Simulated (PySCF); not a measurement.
# C$_{5}$H$_{5}$F$_{3}$O: what the fields show

The calculation's input:

```
{"job": {"kind": "nmr", "xc": "PBE0", "basis": "pcSseg-1"}, "charge": 0, "multiplicity": 1}
O      3.120130     1.390019    -1.666140
C      2.494413     0.837984    -0.857410
C      1.818088     0.230371     0.062991
C      0.369296     0.498616     0.371261
C     -0.509869    -0.680728    -0.052178
F     -0.210118    -1.793036     0.700634
C     -2.007366    -0.387840     0.117510
F     -2.446607     0.339214    -0.935008
F     -2.256509     0.350672     1.219789
H      2.299946    -0.556804     0.620382
H      0.244036     0.651630     1.445679
H      0.022737     1.387955    -0.155612
H     -0.334337    -0.958243    -1.099779
H     -2.604518    -1.310282     0.180823
```

Launched as:

```sh
OMP_NUM_THREADS=1 python probes_run.py task.json out
```

Geometry: GFN2-xTB.

Level of theory: PBE0/pcSseg-1, SCF density, gas phase, non-relativistic (PySCF).

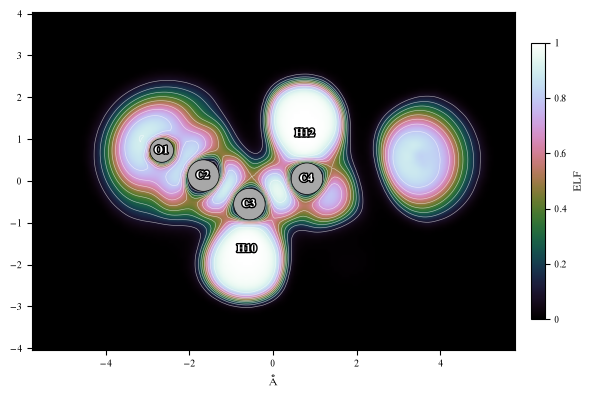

Figure 1. ELF on the plane of atoms C2, C3 and H10. Grey discs cover the atomic cores.

> Read the bonding off the picture.

- Atoms in the plane: O, C and H.
- C–O (1.16 Å): the ELF peaks at about 0.85 between the atoms; a multiple bond.
- C–C (1.29 Å): the ELF peaks at about 0.90 between the atoms; a short, multiple covalent bond.
- C–H (1.08 Å): the ELF climbs to about 1 towards the hydrogen, as it does in any bond to H: a covalent bond by its length.
- The ELF also peaks beside F9 and O1, away from the bonds: lone-pair regions.

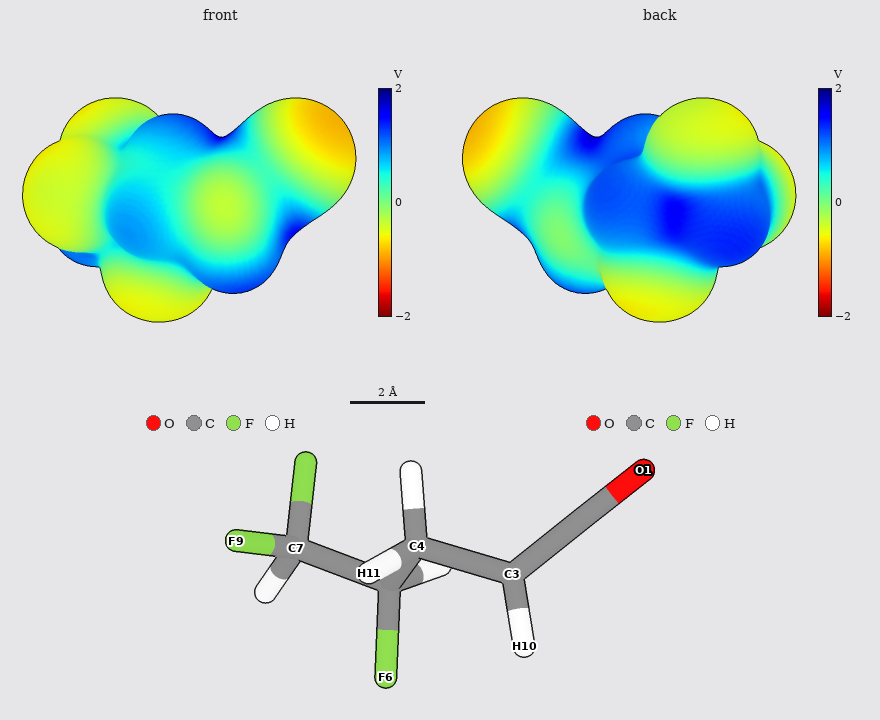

Figure 2. The molecular electrostatic potential painted on the density surface at 0.002 e/bohr³, seen from the front and from behind; red is negative and blue positive. The bare structure is drawn below in the same view.

> Describe the electrostatic potential map.

The most negative region (about −0.8 V) lies over O1, the most positive (about +1.5 V) over C2 and C7.

Run time: the PBE0/pcSseg-1 NMR shielding run behind this (14 atoms in its input) took 54 s (wall time) on one thread of Arm Neoverse N1, with a peak memory of 0.8 GiB. The host was shared, so the time is rough.
